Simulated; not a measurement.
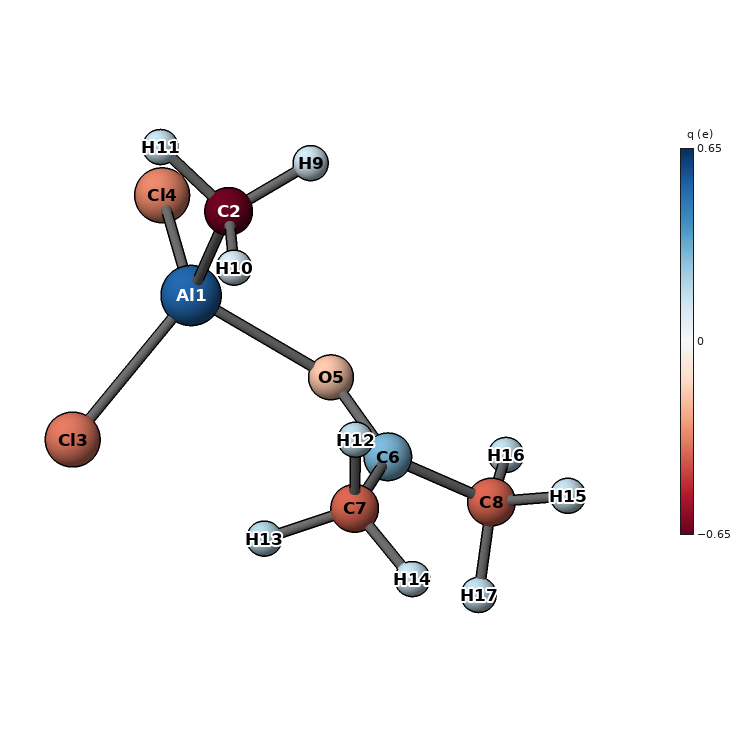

Atoms are coloured by their Mulliken charges. Computed geometry: PBE0-D4/def2-TZVP optimisation. Properties computed with RKS PBE0-D4/def2-TZVP.

Give the Mulliken charges atom by atom.

```tsv
atom	value (e)
Al1	0.52
C2	−0.63
Cl3	−0.34
Cl4	−0.32
O5	−0.19
C6	0.29
C7	−0.38
C8	−0.38
H9	0.14
H10	0.12
H11	0.15
H12	0.18
H13	0.19
H14	0.15
H15	0.16
H16	0.17
H17	0.17
```

Mulliken values depend strongly on the basis set and can even reverse the polarity of a bond.

Run time: the PBE0-D4/def2-TZVP run behind this (17 atoms in its input) took 84 s of wall time on one NVIDIA H100 GPU, with 4 threads of AMD EPYC 7R13. The host and GPU were shared, and the program was a development build.
